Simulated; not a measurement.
Geometry relaxation of C$_{2}$H$_{4}$F$_{2}$

C$_{2}$H$_{4}$F$_{2}$, SMILES FCCF, computed with HF/3-21G, RHF.

The geometry comes from this level: PBE0-D4/def2-TZVP. Figures and captions count atoms from 1; the log counts them from 0 in places.

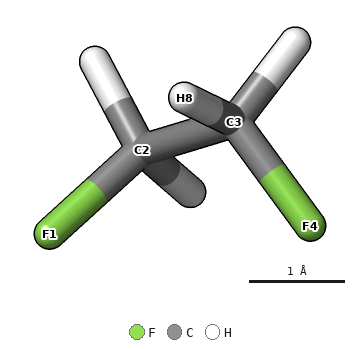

**Figure 1.** The starting structure (stick view, seen at a tilt; atoms are numbered from 1 in the order of the input).

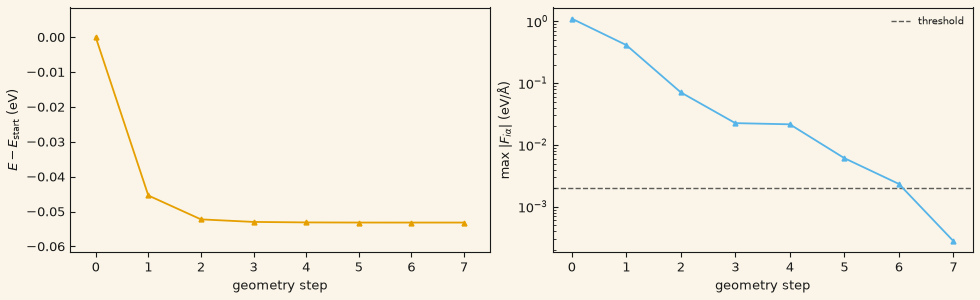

**Figure 2.** Progress of the relaxation, step by step (the first geometry is step 0 here and step 1 in the log).

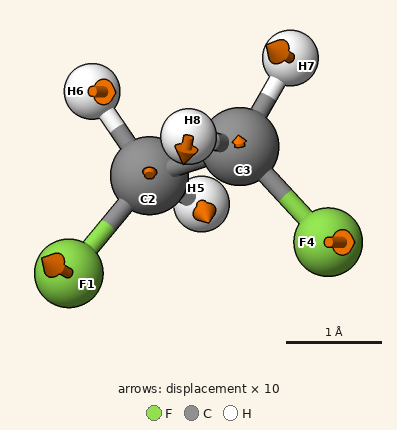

**Figure 3.** The starting structure with the displacements as orange arrows, magnified 10 times (ball-and-stick view, seen at a tilt). The two geometries are laid on each other by the best rigid fit. Over 7 geometry steps the energy falls by 0.053 eV. Largest force component: 1.1 eV/Å at the start, 0.00028 eV/Å at the end. The largest moves after the best rigid fit, 0.051 Å, are those of F1 and F4. Largest moves by element: F 0.051 Å, H 0.046 Å, C 0.014 Å. Distances before and after: C3–F4 1.378 → 1.404 Å, C2–H6 1.095 → 1.079 Å, C2–H5 1.094 → 1.078 Å, C2–C3 1.498 → 1.507 Å. (Atoms are counted from 1 in the order of the input.)

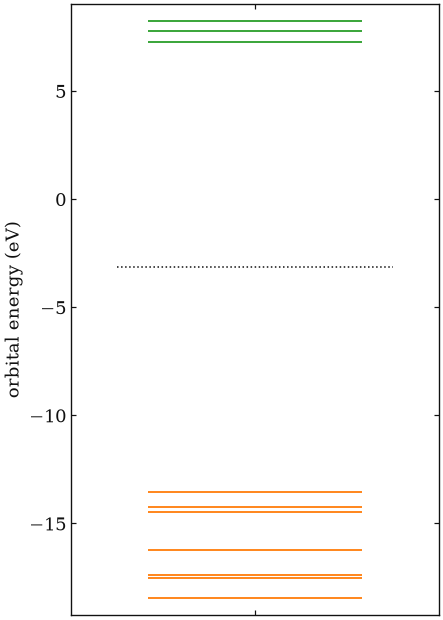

**Figure 4.** Orbital energies near the frontier; the dotted line parts filled from empty levels, and levels within 0.02 eV of each other stand side by side. Highest filled −13.57 eV, lowest empty 7.24 eV, 20.81 eV apart.

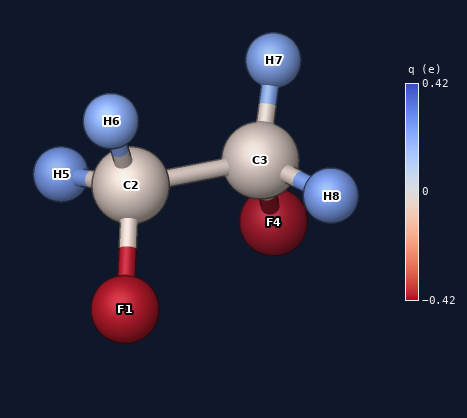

**Figure 5.** Mulliken charges, as the colour of each atom (ball-and-stick view, seen at a tilt; atoms are numbered from 1 in the order of the input). By element: F −0.40, C −0.04 and H +0.20 to +0.23 e.

The input and output of the run follow.

## Input file
```yaml
crystal:
  periodic: [false, false, false]
  atoms:
    - symbol: F
      position_ang: [-1.312370, 0.775570, 0.874010]
    - symbol: C
      position_ang: [-0.115750, 0.716060, 0.193200]
    - symbol: C
      position_ang: [0.217900, -0.696080, -0.177380]
    - symbol: F
      position_ang: [-0.618130, -1.153280, -1.172850]
    - symbol: H
      position_ang: [-0.201180, 1.337840, -0.702830]
    - symbol: H
      position_ang: [0.670250, 1.117960, 0.841860]
    - symbol: H
      position_ang: [1.248900, -0.742470, -0.544780]
    - symbol: H
      position_ang: [0.110390, -1.355610, 0.688780]
basis:
  gaussian:
    orbitals: 3-21G.json
hamiltonian:
  xc: hf
relax:
  f_tol: 0.002
output: {orbitals: {seedname: orbitals}}
```

Command:
```bash
dft run job.yaml --threads 1 --pin off --max-ram 3480MiB --events-out events.jsonl --progress --plain --runs-dir runs
```

## Log
```
The last accepted step is kept in runs//last_step.txt (removed where the run ends without a failure and the disk answers)
Functional definition: HF
  name "HF"
  exchange = exact_x
  correlation = 0
553 factors; integrals over basis functions are off by at most 4.7e-4 eV
mean field evaluation 1: about -7492.5384 eV, gradient 2.7e1 eV
mean field evaluation 2: about -7492.7586 eV, gradient 2.8e1 eV
mean field evaluation 4: about -7494.4458 eV, gradient 2.2e0 eV
mean field evaluation 8: about -7494.4676 eV, gradient 9.8e-2 eV
mean field -7494.46768253 eV, -275.4166074002 hartree, gradient 1.9e-5 eV, S^2 0.000000; 0 other end points of the search recorded, 0 dependent functions left out
the calculation of the forces begins
reference -7494.46768253 eV, -275.4166074002 hartree; 17, 17 occupied and 27, 27 virtual orbitals, 553 factors
relax step   1: F+E_penalty+E_count = -7494.46768253 eV  Δ(F+E_penalty+E_count) = +0.000e0 eV  max|allowed force component| = 1.111e0 eV/Å  Δτ_max = 0.0000 Å  (34 SCF iters, accepted)
these checks for a lower state are left out or cut short: starts, cluster_reference, orbital_swaps, neighbouring_geometries, increment
553 factors; integrals over basis functions are off by at most 4.8e-4 eV
mean field evaluation 16: about -7494.5131 eV, gradient 1.0e-3 eV
mean field -7494.51308256 eV, -275.4182758208 hartree, gradient 7.9e-6 eV, S^2 0.000000; 0 other end points of the search recorded, 0 dependent functions left out
the calculation of the forces begins
reference -7494.51308256 eV, -275.4182758208 hartree; 17, 17 occupied and 27, 27 virtual orbitals, 553 factors
relax step   2: F+E_penalty+E_count = -7494.51308256 eV  Δ(F+E_penalty+E_count) = -4.540e-2 eV  max|allowed force component| = 4.145e-1 eV/Å  Δτ_max = 0.0219 Å  (35 SCF iters, accepted)
these checks for a lower state are left out or cut short: starts, cluster_reference, orbital_swaps, neighbouring_geometries, increment
553 factors; integrals over basis functions are off by at most 4.9e-4 eV
mean field -7494.51993009 eV, -275.4185274626 hartree, gradient 8.2e-6 eV, S^2 0.000000; 0 other end points of the search recorded, 0 dependent functions left out
the calculation of the forces begins
reference -7494.51993009 eV, -275.4185274626 hartree; 17, 17 occupied and 27, 27 virtual orbitals, 553 factors
relax step   3: F+E_penalty+E_count = -7494.51993009 eV  Δ(F+E_penalty+E_count) = -6.848e-3 eV  max|allowed force component| = 7.101e-2 eV/Å  Δτ_max = 0.0146 Å  (34 SCF iters, accepted)
these checks for a lower state are left out or cut short: starts, cluster_reference, orbital_swaps, neighbouring_geometries, increment
553 factors; integrals over basis functions are off by at most 4.9e-4 eV
mean field evaluation 32: about -7494.2696 eV, gradient 2.6e-3 eV
mean field -7494.52066683 eV, -275.4185545373 hartree, gradient 8.3e-6 eV, S^2 0.000000; 0 other end points of the search recorded, 0 dependent functions left out
the calculation of the forces begins
reference -7494.52066683 eV, -275.4185545373 hartree; 17, 17 occupied and 27, 27 virtual orbitals, 553 factors
relax step   4: F+E_penalty+E_count = -7494.52066683 eV  Δ(F+E_penalty+E_count) = -7.367e-4 eV  max|allowed force component| = 2.255e-2 eV/Å  Δτ_max = 0.0093 Å  (35 SCF iters, accepted)
these checks for a lower state are left out or cut short: starts, cluster_reference, orbital_swaps, neighbouring_geometries, increment
553 factors; integrals over basis functions are off by at most 4.9e-4 eV
mean field -7494.52080454 eV, -275.4185595982 hartree, gradient 8.3e-6 eV, S^2 0.000000; 0 other end points of the search recorded, 0 dependent functions left out
the calculation of the forces begins
reference -7494.52080454 eV, -275.4185595982 hartree; 17, 17 occupied and 27, 27 virtual orbitals, 553 factors
relax step   5: F+E_penalty+E_count = -7494.52080454 eV  Δ(F+E_penalty+E_count) = -1.377e-4 eV  max|allowed force component| = 2.157e-2 eV/Å  Δτ_max = 0.0070 Å  (34 SCF iters, accepted)
these checks for a lower state are left out or cut short: starts, cluster_reference, orbital_swaps, neighbouring_geometries, increment
553 factors; integrals over basis functions are off by at most 4.9e-4 eV
mean field -7494.52084257 eV, -275.4185609957 hartree, gradient 8.3e-6 eV, S^2 0.000000; 0 other end points of the search recorded, 0 dependent functions left out
the calculation of the forces begins
reference -7494.52084257 eV, -275.4185609957 hartree; 17, 17 occupied and 27, 27 virtual orbitals, 553 factors
relax step   6: F+E_penalty+E_count = -7494.52084257 eV  Δ(F+E_penalty+E_count) = -3.803e-5 eV  max|allowed force component| = 6.105e-3 eV/Å  Δτ_max = 0.0039 Å  (36 SCF iters, accepted)
these checks for a lower state are left out or cut short: starts, cluster_reference, orbital_swaps, neighbouring_geometries, increment
553 factors; integrals over basis functions are off by at most 4.9e-4 eV
mean field evaluation 64: about -7494.5208 eV, gradient 1.7e-4 eV
mean field -7494.52084818 eV, -275.4185612019 hartree, gradient 8.3e-6 eV, S^2 0.000000; 0 other end points of the search recorded, 0 dependent functions left out
the calculation of the forces begins
reference -7494.52084818 eV, -275.4185612019 hartree; 17, 17 occupied and 27, 27 virtual orbitals, 553 factors
relax step   7: F+E_penalty+E_count = -7494.52084818 eV  Δ(F+E_penalty+E_count) = -5.612e-6 eV  max|allowed force component| = 2.334e-3 eV/Å  Δτ_max = 0.0015 Å  (36 SCF iters, accepted)
these checks for a lower state are left out or cut short: starts, cluster_reference, orbital_swaps, neighbouring_geometries, increment
553 factors; integrals over basis functions are off by at most 4.9e-4 eV
mean field -7494.52084833 eV, -275.4185612074 hartree, gradient 8.3e-6 eV, S^2 0.000000; 0 other end points of the search recorded, 0 dependent functions left out
the calculation of the forces begins
reference -7494.52084833 eV, -275.4185612074 hartree; 17, 17 occupied and 27, 27 virtual orbitals, 553 factors
relax step   8: F+E_penalty+E_count = -7494.52084833 eV  Δ(F+E_penalty+E_count) = -1.478e-7 eV  max|allowed force component| = 2.773e-4 eV/Å  Δτ_max = 0.0001 Å  (34 SCF iters, accepted)
553 factors; integrals over basis functions are off by at most 4.9e-4 eV
mean field evaluation 96: about -7494.5208 eV, gradient 2.1e-5 eV
mean field -7494.52084833 eV, -275.4185612074 hartree, gradient 8.3e-6 eV, S^2 0.000000; 1 other end points of the search recorded, 0 dependent functions left out
the calculation of the forces begins
reference -7494.52084833 eV, -275.4185612074 hartree; 17, 17 occupied and 27, 27 virtual orbitals, 553 factors
Total energy: -7494.52084833 eV, -275.4185612074 hartree
Atom 0 at    -1.306042     0.751885     0.918418 Å, force    -0.000277    -0.000086     0.000136 eV/Å
Atom 1 at    -0.104982     0.724060     0.191018 Å, force     0.000126     0.000204    -0.000027 eV/Å
Atom 2 at     0.229723    -0.699656    -0.171707 Å, force     0.000179    -0.000145     0.000074 eV/Å
Atom 3 at    -0.608327    -1.126443    -1.214757 Å, force    -0.000236    -0.000014    -0.000215 eV/Å
Atom 4 at    -0.223272     1.312018    -0.704686 Å, force    -0.000001    -0.000055    -0.000163 eV/Å
Atom 5 at     0.678209     1.142421     0.803887 Å, force     0.000153    -0.000078     0.000061 eV/Å
Atom 6 at     1.253870    -0.764404    -0.504803 Å, force     0.000124     0.000132    -0.000018 eV/Å
Atom 7 at     0.080830    -1.339890     0.682638 Å, force    -0.000069     0.000042     0.000153 eV/Å
Dipole moment:     0.663924     0.129900     0.102774 e Å
```

## Trajectory as extended XYZ (Å, eV, eV/Å), 8 frames, from step=1 to step=8
```
8
Properties=species:S:1:pos:R:3:forces:R:3 step=1 energy=-7494.46768
F    -1.3124    0.7756    0.8740   -0.9563  -0.0903   0.5651
C    -0.1158    0.7161    0.1932    1.0417   0.8655  -0.4387
C     0.2179   -0.6961   -0.1774    1.1111  -0.4442   0.7717
F    -0.6181   -1.1533   -1.1728   -0.7128  -0.2363  -0.8234
H    -0.2012    1.3378   -0.7028    0.1705  -0.3660   0.3680
H     0.6703    1.1180    0.8419   -0.3092  -0.2041  -0.4100
H     1.2489   -0.7425   -0.5448   -0.4679   0.0521   0.2898
H     0.1104   -1.3556    0.6888    0.1229   0.4233  -0.3226
8
Properties=species:S:1:pos:R:3:forces:R:3 step=2 energy=-7494.51308
F    -1.3204    0.7631    0.8901   -0.2653  -0.0161   0.1806
C    -0.1130    0.7190    0.1941    0.4145   0.2899  -0.2608
C     0.2217   -0.6978   -0.1773    0.3968  -0.1311   0.3863
F    -0.6251   -1.1438   -1.1913   -0.1876  -0.0725  -0.2507
H    -0.1953    1.3228   -0.7007   -0.0338  -0.0816   0.1183
H     0.6741    1.1195    0.8225   -0.1414  -0.0454  -0.0552
H     1.2472   -0.7436   -0.5251   -0.1577  -0.0131   0.0089
H     0.1107   -1.3393    0.6876   -0.0254   0.0700  -0.1274
8
Properties=species:S:1:pos:R:3:forces:R:3 step=3 energy=-7494.51993
F    -1.3163    0.7558    0.9018   -0.0286   0.0067   0.0272
C    -0.1074    0.7235    0.1914    0.0710  -0.0206  -0.0313
C     0.2275   -0.7000   -0.1728    0.0460   0.0435   0.0495
F    -0.6208   -1.1348   -1.2017   -0.0149  -0.0152  -0.0339
H    -0.2054    1.3194   -0.7014   -0.0360  -0.0125  -0.0148
H     0.6736    1.1311    0.8137   -0.0070   0.0172   0.0342
H     1.2485   -0.7550   -0.5162    0.0101  -0.0166  -0.0337
H     0.1003   -1.3399    0.6851   -0.0407  -0.0025   0.0029
8
Properties=species:S:1:pos:R:3:forces:R:3 step=4 energy=-7494.52067
F    -1.3126    0.7530    0.9083    0.0225  -0.0026  -0.0047
C    -0.1049    0.7241    0.1915   -0.0089  -0.0187  -0.0047
C     0.2300   -0.6996   -0.1721   -0.0161   0.0138   0.0009
F    -0.6166   -1.1305   -1.2069    0.0176   0.0104   0.0109
H    -0.2133    1.3150   -0.7032   -0.0102   0.0070  -0.0078
H     0.6747    1.1381    0.8117    0.0006   0.0038   0.0045
H     1.2515   -0.7613   -0.5136    0.0032  -0.0030  -0.0039
H     0.0911   -1.3389    0.6843   -0.0087  -0.0107   0.0049
8
Properties=species:S:1:pos:R:3:forces:R:3 step=5 energy=-7494.52081
F    -1.3085    0.7511    0.9136    0.0086   0.0038  -0.0025
C    -0.1043    0.7242    0.1908   -0.0151  -0.0102   0.0174
C     0.2303   -0.6996   -0.1713   -0.0120   0.0049  -0.0216
F    -0.6122   -1.1269   -1.2110    0.0083  -0.0005   0.0051
H    -0.2194    1.3134   -0.7045    0.0021  -0.0019  -0.0017
H     0.6765    1.1412    0.8075    0.0034   0.0044  -0.0025
H     1.2529   -0.7637   -0.5088    0.0039  -0.0030   0.0036
H     0.0848   -1.3397    0.6837    0.0007   0.0025   0.0021
8
Properties=species:S:1:pos:R:3:forces:R:3 step=6 energy=-7494.52084
F    -1.3067    0.7514    0.9170    0.0017   0.0000   0.0003
C    -0.1046    0.7241    0.1910   -0.0059   0.0044   0.0027
C     0.2300   -0.6995   -0.1716   -0.0028  -0.0061  -0.0040
F    -0.6095   -1.1263   -1.2136    0.0016   0.0007   0.0002
H    -0.2223    1.3122   -0.7046    0.0018   0.0003  -0.0002
H     0.6776    1.1425    0.8051    0.0018  -0.0016  -0.0022
H     1.2537   -0.7647   -0.5061    0.0003   0.0020   0.0026
H     0.0817   -1.3397    0.6829    0.0016   0.0004   0.0007
8
Properties=species:S:1:pos:R:3:forces:R:3 step=7 energy=-7494.52085
F    -1.3061    0.7518    0.9184   -0.0002   0.0004   0.0002
C    -0.1050    0.7240    0.1910    0.0001   0.0023   0.0004
C     0.2297   -0.6996   -0.1717    0.0011  -0.0021  -0.0002
F    -0.6084   -1.1263   -1.2147    0.0001  -0.0004  -0.0002
H    -0.2232    1.3120   -0.7047    0.0001  -0.0004   0.0007
H     0.6782    1.1424    0.8039   -0.0005  -0.0003  -0.0003
H     1.2539   -0.7644   -0.5048   -0.0007   0.0001   0.0002
H     0.0808   -1.3399    0.6827    0.0001   0.0005  -0.0007
8
Properties=species:S:1:pos:R:3:forces:R:3 step=8 energy=-7494.52085
F    -1.3060    0.7519    0.9184   -0.0003  -0.0001   0.0001
C    -0.1050    0.7241    0.1910    0.0001   0.0002   0.0000
C     0.2297   -0.6997   -0.1717    0.0002  -0.0001   0.0001
F    -0.6083   -1.1264   -1.2148   -0.0002   0.0000  -0.0002
H    -0.2233    1.3120   -0.7047    0.0000  -0.0001  -0.0002
H     0.6782    1.1424    0.8039    0.0002  -0.0001   0.0001
H     1.2539   -0.7644   -0.5048    0.0001   0.0001   0.0000
H     0.0808   -1.3399    0.6826   -0.0001   0.0000   0.0002
```

## Key numbers

- outcome: converged
- total energy: −275.418561 hartree
- basis functions: 44
- largest force: 0.000 eV/Å
- SCF solution under orbital rotations: stable
- HOMO: −13.57 eV
- LUMO: 7.24 eV
- dipole moment: 3.29 D
- hardware: 1 thread of INTEL XEON PLATINUM @ 2.10GHz (Emerald Rapids), 24 GiB of memory available, shared host
- wall time: 2.6 s
- peak memory: 0.11 GiB
